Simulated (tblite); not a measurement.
# Geometry relaxation of CH3NO2Si (part 1 of 2)

- system: CH3NO2Si, SMILES N=C1O[SiH]1O
- method: GFN2-xTB, R-SCC (tblite 0.8.0)

The geometry comes from this level: GFN2-xTB.

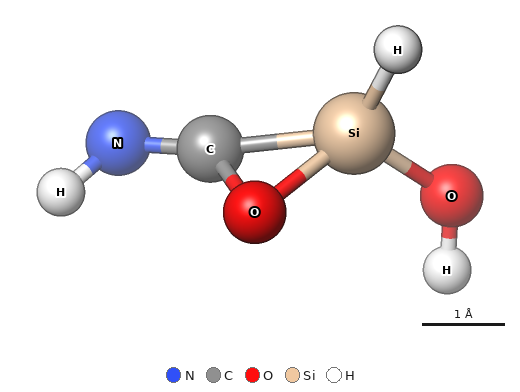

The structure as given in the input (ball-and-stick view, seen at a tilt).

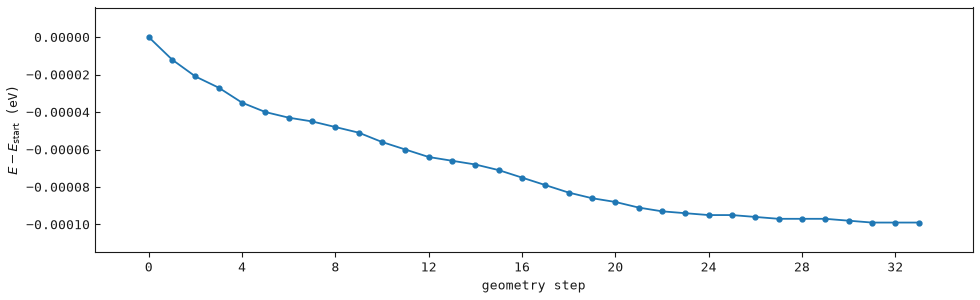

Progress of the relaxation, step by step (steps are counted from 0). H8 moves most after the best rigid fit: 0.012 Å. By element the largest moves are H 0.012 Å, O 0.011 Å, N 0.004 Å, C 0.003 Å, Si 0.002 Å. The energy falls by next to nothing (0.0 eV) in 33 geometry steps. Largest force component: 0.019 eV/Å at the start, 0.0014 eV/Å at the end. (Atoms are counted from 1 in the order of the input.)

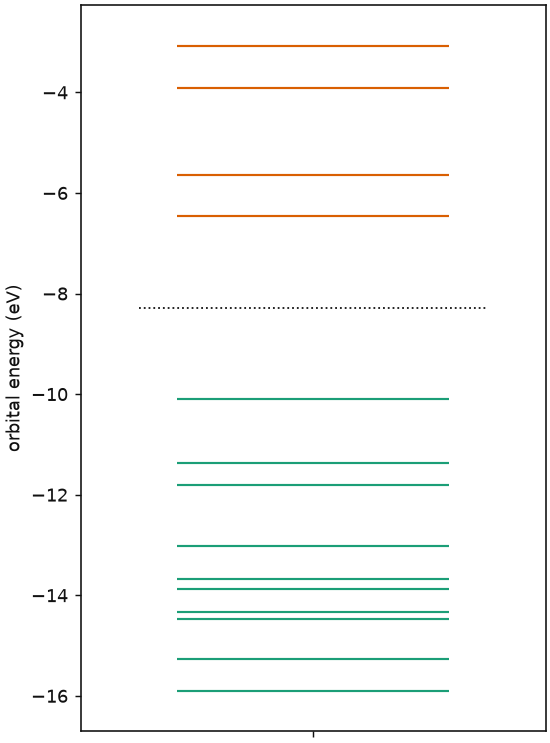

Orbital energies near the frontier; the dotted line parts filled from empty levels, and levels within 0.02 eV of each other stand side by side. Highest filled −10.10 eV, lowest empty −6.46 eV, 3.64 eV apart.

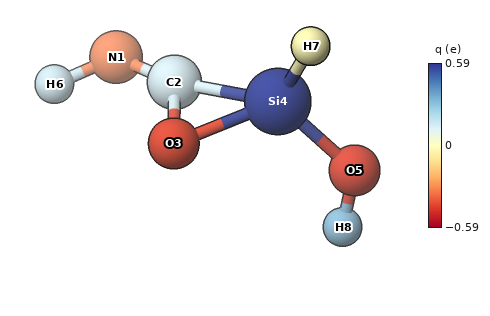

Mulliken charges, as the colour of each atom (ball-and-stick view, seen at a tilt; atoms are numbered from 1 in the order of the input). By element: N −0.32, C +0.14, O −0.44 to −0.42, Si +0.56 and H −0.02 to +0.33 e.

These pictures come from the run below.

**Input (job.py)**
```python
import json
import numpy as np
from tblite.interface import Calculator
from tblite.interface import symbols_to_numbers
from scipy.optimize import minimize

symbols = list(map(str, np.loadtxt("start.xyz", skiprows=2, usecols=0, dtype=str, ndmin=1)))
numbers = np.array(symbols_to_numbers(symbols))
positions = np.loadtxt("start.xyz", skiprows=2, usecols=(1, 2, 3), ndmin=2) / 0.52917721

tb = Calculator("GFN2-xTB", numbers, positions, charge=0, uhf=0)
tb.set("verbosity", 0)
tb.set("accuracy", 0.01)
last, frames, energies, grads = [None], [], [], []

def fun(x):
    tb.update(x.reshape(-1, 3))
    last[0] = tb.singlepoint(last[0])
    return float(last[0].get('energy')), last[0].get('gradient').ravel()

def show(x):
    e, g = fun(x)
    frames.append(x.reshape(-1, 3).tolist())
    energies.append(e)
    grads.append(g.reshape(-1, 3).tolist())
    print(f"{len(energies) - 1:4d} {e:16.9f} {np.abs(g).max():12.3e} {np.linalg.norm(g):12.3e}")

print("step      energy/Eh       max grad     grad norm")
show(positions.ravel())
opt = minimize(fun, positions.ravel(), jac=True, method="BFGS", callback=show, options={"gtol": 3e-05, "maxiter": 500})
print("converged:", opt.success, "-", opt.message)
fun(opt.x)
result = last[0]
final = opt.x.reshape(-1, 3)
print("final geometry (angstrom)")
for s, p in zip(symbols, final * 0.529177210903):
    print(f"{s:<2} {p[0]:12.6f} {p[1]:12.6f} {p[2]:12.6f}")
print(f"Energy: {result.get('energy') * 2625.4996:.8f} kJ/mol")
eps = np.atleast_2d(result.get("orbital-energies")) * 27.211386
occ = np.atleast_2d(result.get("orbital-occupations"))
filled = occ.sum(axis=0) if eps.shape[0] == 1 else occ[0]
homo = np.nonzero(filled > 0.5)[0].max()
print("  MO   occupation   energy/eV")
for i in range(max(0, homo - 4), min(eps.shape[1], homo + 5)):
    print(f"{i + 1:4d} {filled[i]:10.4f} {eps[0, i]:12.4f}")
mu = result.get("dipole") * 2.541746
print(f"dipole: {np.linalg.norm(mu):.4f} D, components " + " ".join(f"{c:.4f}" for c in mu))
q = result.get("charges")
print("Charges:", " ".join(f"{s}{i + 1}={c:+.4f}" for i, (s, c) in enumerate(zip(symbols, q))))
out = {k: np.asarray(result.get(k)).tolist() for k in ("energy", "gradient", "charges", "dipole", "orbital-energies", "orbital-occupations")}
out.update(symbols=symbols, positions=(positions * 0.529177210903).tolist(), final=final.tolist(), frames=frames, step_energies=energies, grads=grads, success=bool(opt.success))
json.dump(out, open("results.json", "w"))
```

**File start.xyz**
```
8

N     -0.522610     2.054700     0.533440
C     -0.067540     0.942040     0.264620
O      0.316880    -0.162880     1.076940
Si     0.557400    -0.561070    -0.549140
O     -0.369820    -1.733310    -1.150250
H     -0.660210     2.254630     1.523710
H      1.911390    -0.752000    -0.979680
H     -1.165490    -2.042110    -0.719640
```

Run as:
```bash
python job.py
```

**Output**
```
step      energy/Eh       max grad     grad norm
   0    -16.461138101    3.642e-04    8.531e-04
   1    -16.461138558    3.242e-04    5.406e-04
   2    -16.461138876    1.898e-04    4.009e-04
   3    -16.461139095    2.268e-04    3.866e-04
   4    -16.461139405    1.867e-04    3.358e-04
   5    -16.461139576    1.248e-04    2.651e-04
   6    -16.461139670    1.191e-04    2.259e-04
   7    -16.461139767    1.092e-04    2.290e-04
   8    -16.461139866    1.443e-04    2.568e-04
   9    -16.461139995    1.370e-04    2.901e-04
  10    -16.461140152    1.715e-04    3.077e-04
  11    -16.461140317    1.480e-04    2.879e-04
  12    -16.461140446    1.009e-04    2.375e-04
  13    -16.461140530    1.212e-04    2.052e-04
  14    -16.461140604    1.015e-04    2.140e-04
  15    -16.461140702    1.163e-04    2.575e-04
  16    -16.461140843    1.432e-04    3.060e-04
  17    -16.461141007    1.238e-04    3.081e-04
  18    -16.461141150    1.180e-04    2.586e-04
  19    -16.461141254    9.923e-05    2.233e-04
  20    -16.461141342    1.031e-04    2.246e-04
  21    -16.461141433    9.713e-05    2.253e-04
  22    -16.461141512    8.739e-05    1.869e-04
  23    -16.461141560    7.482e-05    1.333e-04
  24    -16.461141585    5.467e-05    1.127e-04
  25    -16.461141608    4.915e-05    1.149e-04
  26    -16.461141633    7.141e-05    1.163e-04
  27    -16.461141655    5.970e-05    1.031e-04
  28    -16.461141671    4.459e-05    9.159e-05
  29    -16.461141686    3.561e-05    9.607e-05
  30    -16.461141705    4.867e-05    1.076e-04
  31    -16.461141725    6.112e-05    1.019e-04
  32    -16.461141739    4.097e-05    7.425e-05
  33    -16.461141747    2.625e-05    5.856e-05
converged: True - Optimization terminated successfully.
final geometry (angstrom)
N     -0.526450     2.052919     0.532888
C     -0.068746     0.940741     0.266577
O      0.322649    -0.160019     1.079451
Si     0.557540    -0.561570    -0.547558
O     -0.364246    -1.739903    -1.143707
H     -0.658697     2.256536     1.523482
H      1.910063    -0.751445    -0.982152
H     -1.172113    -2.037259    -0.728982
Energy: -43218.72107214 kJ/mol
  MO   occupation   energy/eV
  10     2.0000     -13.6782
  11     2.0000     -13.0289
  12     2.0000     -11.8104
  13     2.0000     -11.3666
  14     2.0000     -10.1023
  15     0.0000      -6.4551
  16     0.0000      -5.6331
  17     0.0000      -3.9125
  18     0.0000      -3.0683
dipole: 2.3854 D, components -0.1362 -2.3058 -0.5956
Charges: N1=-0.3188 C2=+0.1398 O3=-0.4211 Si4=+0.5648 O5=-0.4396 H6=+0.1694 H7=-0.0217 H8=+0.3272
```

**Trajectory as extended XYZ (Å, eV, eV/Å), 34 frames, from step=0 to step=33**
```
8
Properties=species:S:1:pos:R:3:forces:R:3 step=0 energy=-447.93039
N    -0.5226    2.0547    0.5334   -0.0003  -0.0116  -0.0173
C    -0.0675    0.9420    0.2646    0.0000   0.0027   0.0150
O     0.3169   -0.1629    1.0769   -0.0040   0.0086   0.0010
Si    0.5574   -0.5611   -0.5491    0.0002  -0.0072  -0.0171
O    -0.3698   -1.7333   -1.1502   -0.0056   0.0010   0.0187
H    -0.6602    2.2546    1.5237    0.0028   0.0020   0.0112
H     1.9114   -0.7520   -0.9797   -0.0033   0.0001   0.0014
H    -1.1655   -2.0421   -0.7196    0.0102   0.0044  -0.0130
8
Properties=species:S:1:pos:R:3:forces:R:3 step=1 energy=-447.93040
N    -0.5226    2.0546    0.5333   -0.0072   0.0050  -0.0019
C    -0.0675    0.9421    0.2648    0.0077  -0.0167   0.0061
O     0.3168   -0.1628    1.0770   -0.0028   0.0068  -0.0005
Si    0.5574   -0.5611   -0.5493   -0.0020   0.0033  -0.0086
O    -0.3699   -1.7333   -1.1501    0.0027   0.0011   0.0101
H    -0.6602    2.2546    1.5238    0.0037   0.0007   0.0006
H     1.9114   -0.7520   -0.9797   -0.0013  -0.0005   0.0008
H    -1.1654   -2.0421   -0.7198   -0.0008   0.0003  -0.0067
8
Properties=species:S:1:pos:R:3:forces:R:3 step=2 energy=-447.93041
N    -0.5227    2.0546    0.5331   -0.0028  -0.0043   0.0023
C    -0.0674    0.9418    0.2650    0.0012  -0.0024   0.0069
O     0.3168   -0.1626    1.0770   -0.0006   0.0036   0.0004
Si    0.5574   -0.5611   -0.5495   -0.0006   0.0083  -0.0046
O    -0.3699   -1.7333   -1.1498    0.0083  -0.0005   0.0021
H    -0.6601    2.2547    1.5239    0.0040  -0.0007  -0.0061
H     1.9113   -0.7520   -0.9797    0.0003  -0.0010   0.0005
H    -1.1653   -2.0420   -0.7199   -0.0098  -0.0030  -0.0015
8
Properties=species:S:1:pos:R:3:forces:R:3 step=3 energy=-447.93041
N    -0.5228    2.0545    0.5331   -0.0023  -0.0032   0.0042
C    -0.0674    0.9417    0.2652   -0.0003  -0.0002   0.0044
O     0.3167   -0.1625    1.0770    0.0014   0.0006   0.0013
Si    0.5574   -0.5611   -0.5497    0.0002   0.0117  -0.0013
O    -0.3698   -1.7333   -1.1496    0.0049  -0.0044   0.0000
H    -0.6600    2.2547    1.5239    0.0035  -0.0008  -0.0075
H     1.9113   -0.7520   -0.9796    0.0014  -0.0013   0.0004
H    -1.1654   -2.0421   -0.7201   -0.0088  -0.0024  -0.0015
8
Properties=species:S:1:pos:R:3:forces:R:3 step=4 energy=-447.93042
N    -0.5230    2.0543    0.5330   -0.0012  -0.0007   0.0031
C    -0.0673    0.9415    0.2656   -0.0032   0.0037   0.0012
O     0.3167   -0.1623    1.0770    0.0046  -0.0038   0.0026
Si    0.5573   -0.5607   -0.5501   -0.0001   0.0096   0.0007
O    -0.3696   -1.7334   -1.1493    0.0014  -0.0071  -0.0010
H    -0.6598    2.2547    1.5238    0.0018   0.0002  -0.0049
H     1.9113   -0.7521   -0.9796    0.0025  -0.0013   0.0004
H    -1.1656   -2.0421   -0.7203   -0.0057  -0.0006  -0.0021
8
Properties=species:S:1:pos:R:3:forces:R:3 step=5 energy=-447.93043
N    -0.5231    2.0542    0.5330   -0.0009   0.0023   0.0007
C    -0.0672    0.9414    0.2659   -0.0041   0.0036  -0.0006
O     0.3167   -0.1622    1.0771    0.0063  -0.0050   0.0021
Si    0.5573   -0.5604   -0.5504   -0.0012   0.0037   0.0006
O    -0.3694   -1.7335   -1.1491    0.0001  -0.0064   0.0000
H    -0.6597    2.2547    1.5236    0.0000   0.0017  -0.0005
H     1.9113   -0.7521   -0.9796    0.0022  -0.0009   0.0005
H    -1.1659   -2.0421   -0.7206   -0.0024   0.0011  -0.0030
8
Properties=species:S:1:pos:R:3:forces:R:3 step=6 energy=-447.93043
N    -0.5232    2.0542    0.5330   -0.0007   0.0032  -0.0006
C    -0.0673    0.9414    0.2660   -0.0036   0.0017  -0.0008
O     0.3168   -0.1622    1.0771    0.0061  -0.0035   0.0003
Si    0.5573   -0.5602   -0.5505   -0.0016  -0.0014   0.0002
O    -0.3694   -1.7336   -1.1489    0.0006  -0.0044   0.0012
H    -0.6596    2.2547    1.5236   -0.0009   0.0028   0.0024
H     1.9113   -0.7521   -0.9795    0.0009  -0.0005   0.0006
H    -1.1660   -2.0421   -0.7207   -0.0007   0.0021  -0.0034
8
Properties=species:S:1:pos:R:3:forces:R:3 step=7 energy=-447.93043
N    -0.5233    2.0542    0.5330   -0.0004   0.0024  -0.0006
C    -0.0674    0.9414    0.2661   -0.0025  -0.0009  -0.0007
O     0.3170   -0.1623    1.0772    0.0049  -0.0001  -0.0021
Si    0.5572   -0.5600   -0.5506   -0.0014  -0.0056   0.0002
O    -0.3692   -1.7339   -1.1488    0.0017  -0.0021   0.0019
H    -0.6595    2.2548    1.5235   -0.0014   0.0038   0.0040
H     1.9114   -0.7522   -0.9795   -0.0010   0.0000   0.0008
H    -1.1662   -2.0421   -0.7209    0.0002   0.0026  -0.0034
8
Properties=species:S:1:pos:R:3:forces:R:3 step=8 energy=-447.93043
N    -0.5234    2.0542    0.5330   -0.0001   0.0000   0.0006
C    -0.0675    0.9414    0.2662   -0.0011  -0.0029  -0.0008
O     0.3173   -0.1623    1.0772    0.0032   0.0035  -0.0039
Si    0.5571   -0.5599   -0.5507   -0.0005  -0.0074   0.0007
O    -0.3691   -1.7341   -1.1487    0.0027  -0.0005   0.0018
H    -0.6595    2.2549    1.5235   -0.0014   0.0042   0.0038
H     1.9114   -0.7522   -0.9795   -0.0029   0.0005   0.0008
H    -1.1664   -2.0420   -0.7211    0.0001   0.0026  -0.0030
8
Properties=species:S:1:pos:R:3:forces:R:3 step=9 energy=-447.93044
N    -0.5235    2.0543    0.5330    0.0002  -0.0035   0.0026
C    -0.0677    0.9414    0.2664    0.0004  -0.0041  -0.0013
O     0.3177   -0.1623    1.0772    0.0009   0.0070  -0.0042
Si    0.5570   -0.5598   -0.5508    0.0009  -0.0069   0.0017
O    -0.3689   -1.7345   -1.1485    0.0033   0.0002   0.0009
H    -0.6594    2.2551    1.5236   -0.0009   0.0040   0.0022
H     1.9114   -0.7523   -0.9794   -0.0043   0.0010   0.0005
H    -1.1666   -2.0419   -0.7215   -0.0006   0.0023  -0.0024
8
Properties=species:S:1:pos:R:3:forces:R:3 step=10 energy=-447.93044
N    -0.5237    2.0543    0.5331    0.0001  -0.0067   0.0043
C    -0.0679    0.9413    0.2665    0.0019  -0.0038  -0.0023
O     0.3182   -0.1623    1.0771   -0.0011   0.0088  -0.0022
Si    0.5569   -0.5599   -0.5509    0.0020  -0.0042   0.0029
O    -0.3686   -1.7349   -1.1482    0.0031  -0.0002  -0.0006
H    -0.6594    2.2555    1.5237    0.0001   0.0030  -0.0002
H     1.9114   -0.7523   -0.9793   -0.0046   0.0012  -0.0003
H    -1.1669   -2.0417   -0.7219   -0.0015   0.0018  -0.0016
8
Properties=species:S:1:pos:R:3:forces:R:3 step=11 energy=-447.93045
N    -0.5239    2.0543    0.5332   -0.0007  -0.0075   0.0042
C    -0.0682    0.9412    0.2666    0.0027  -0.0018  -0.0031
O     0.3188   -0.1621    1.0770   -0.0021   0.0076   0.0017
Si    0.5568   -0.5599   -0.5510    0.0022  -0.0007   0.0038
O    -0.3682   -1.7354   -1.1479    0.0020  -0.0012  -0.0019
H    -0.6594    2.2559    1.5238    0.0014   0.0011  -0.0022
H     1.9113   -0.7524   -0.9792   -0.0033   0.0012  -0.0014
H    -1.1672   -2.0415   -0.7225   -0.0021   0.0013  -0.0011
```

The tblite run behind this (8 atoms in its input) needed 1.8 s of wall time on one thread of Intel Xeon at 2.5 GHz (Skylake/Cascade Lake). The host was shared with other jobs.
